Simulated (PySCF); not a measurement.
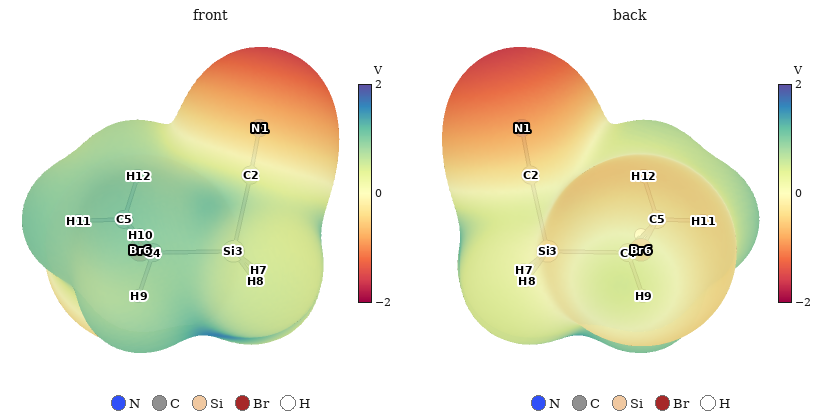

The picture shows: C3H6BrNSi (SMILES N#C[SiH2]CCBr). The molecular electrostatic potential painted on the density surface at 0.001 e/bohr³, seen from the front and from behind; red is negative and blue positive.

Geometry: GFN2-xTB.

Method: PySCF 2.14.0, B3LYP/def2-SVPD, SCF density, gas phase.

```yaml
atoms:
  - { symbol: N, position_ang: [-2.3525, 1.7173, 0.9345] }
  - { symbol: C, position_ang: [-1.8889, 0.7117, 0.6417] }
  - { symbol: Si, position_ang: [-1.0796, -0.8990, 0.1423] }
  - { symbol: C, position_ang: [0.4987, -0.3499, -0.7886] }
  - { symbol: C, position_ang: [1.3250, 0.6772, -0.0401] }
  - { symbol: Br, position_ang: [1.9760, -0.0307, 1.6620] }
  - { symbol: H, position_ang: [-1.9811, -1.5773, -0.7884] }
  - { symbol: H, position_ang: [-0.7973, -1.6527, 1.3595] }
  - { symbol: H, position_ang: [1.1190, -1.2220, -1.0067] }
  - { symbol: H, position_ang: [0.2266, 0.0890, -1.7527] }
  - { symbol: H, position_ang: [2.2153, 0.9725, -0.5965] }
  - { symbol: H, position_ang: [0.7402, 1.5632, 0.2070] }
```

> Which sites attract a positive test charge, and which a negative one?

A positive charge is drawn to the negative regions and a negative charge to the positive ones. The most negative region (about −1.5 V) lies over N1, the most positive (about +1.5 V) over Si3. Br6 shows a σ-hole: about +0.4 V at the tip opposite its bond, against about −0.3 V on its flanks. N1 is a likely acceptor of a hydrogen bond.

Timing: the TDDFT B3LYP/def2-SVPD run behind this (12 atoms in its input) needed 22 s (wall time) on one thread of AMD EPYC 9R45, with a peak memory of 0.74 GiB. The host was shared with other jobs.
